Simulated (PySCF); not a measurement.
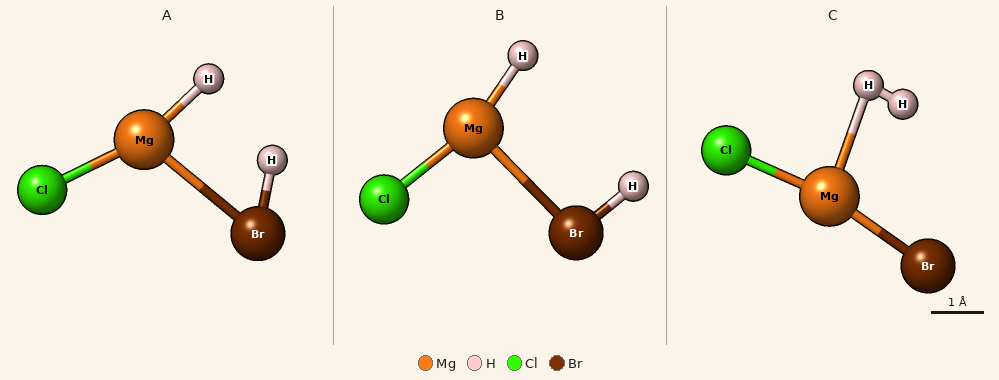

Three geometries of MgH₂BrCl: a saddle point and the two minima that it joins, in shuffled order. Style: ball-and-stick. Shown face on. Sticks join atoms that are closer than about 1.2 times the sum of their covalent radii (a little more with hydrogen).

Stationary points at PBE0-D4/def2-TZVP, single-point energies with CCSD(T)/CBS, wB97M-V, CCSD(T), B3LYP-D4, SPW92 (LDA), PBE-D4 (def2-TZVPP where no basis is named; PySCF 2.14.0). The energies are electronic, without zero-point or thermal terms, and both ends are the minima reached downhill from the saddle, with any fragments still in contact. CCSD(T)/CBS stands for a frozen-core estimate: MP2 correlation extrapolated from def2-TZVPP and def2-QZVPP, CCSD(T) minus MP2 from the smaller set.

Identify the saddle point and describe the reaction.

Answer. Frame A is the saddle point. Counted by bonded pieces, B holds HBr + MgHCl and C holds H₂ + MgBrCl. From B over the saddle to C, bonds form: Br–Mg (2.83 → 2.85 → 2.33 Å), H–H (3.30 → 2.00 → 0.76 Å). Bonds break: H–Mg (1.70 → 1.72 → 2.28 Å), Br–H (1.43 → 1.45 → 3.17 Å). The saddle has one imaginary mode, 276i cm⁻¹. With CCSD(T)/CBS the barrier is 1.1 kcal/mol from B and 42.1 kcal/mol from C, and C lies 41.0 kcal/mol below B. By Pauling bond orders of the changing bonds the saddle lies closer to B, the higher end, as Hammond's postulate suggests.

```
      level  barrier from B (kcal/mol)  barrier from C (kcal/mol)  C less B (kcal/mol)
CCSD(T)/CBS                        1.1                       42.1                −41.0
    wB97M-V                        1.9                       40.8                −38.9
    CCSD(T)                        1.8                       40.7                −38.9
   B3LYP-D4                        1.5                       40.6                −39.1
SPW92 (LDA)                       −0.7                       35.2                −36.0
     PBE-D4                        0.3                       38.3                −38.0
```

Against CCSD(T)/CBS, B3LYP-D4 comes closest on the barrier from B (+0.3 kcal/mol) and SPW92 (LDA) misses most (−1.9 kcal/mol).

Time and hardware: 18 of the runs behind this (PySCF; inputs of 5 atoms) took 3.5 s to 2.3 min of wall time each (median 26 s), on 4 threads of virtual AMD Turin. Of these: B3LYP-D4/def2-TZVPP (3 runs), 5 to 6.2 s each; PBE-D4/def2-TZVPP (3 runs), 5.1 to 6.3 s each; PBE0-D4/def2-TZVP vibrational analysis (3 runs), 46 to 61 s each; wB97M-V/def2-TZVPP (3 runs), 1.7 to 2.3 min each; CCSD(T)/def2-TZVPP (3 runs), 1.8 to 2.2 min each. The times give a sense of scale, and aren't a controlled comparison. The hosts were shared, so the times are rough.
